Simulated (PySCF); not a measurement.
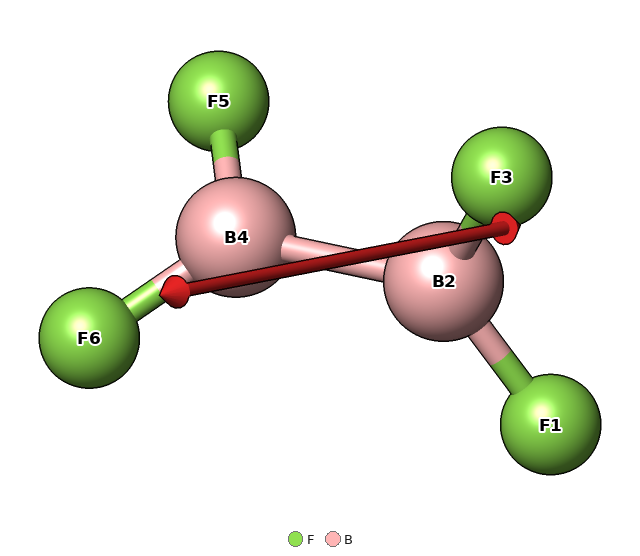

The double arrow shows the direction of the transition dipole to excited singlet state 1 (its length means nothing). Geometry: a frame of a GFN2-xTB molecular-dynamics simulation, not a minimum. Method: TDDFT PBE0/def2-SVPD, vertical, gas phase, core orbitals frozen in the response (PySCF 2.14.0).

**Give its energy, strength and character.**

7.19 eV (172 nm), oscillator strength 0.041, mainly HOMO → LUMO (weight 0.98); transition dipole 1.23 D.

Timing: the TDDFT PBE0/def2-SVPD run behind this (6 atoms in its input) took 20 s (wall time) on one thread (processor not recorded).
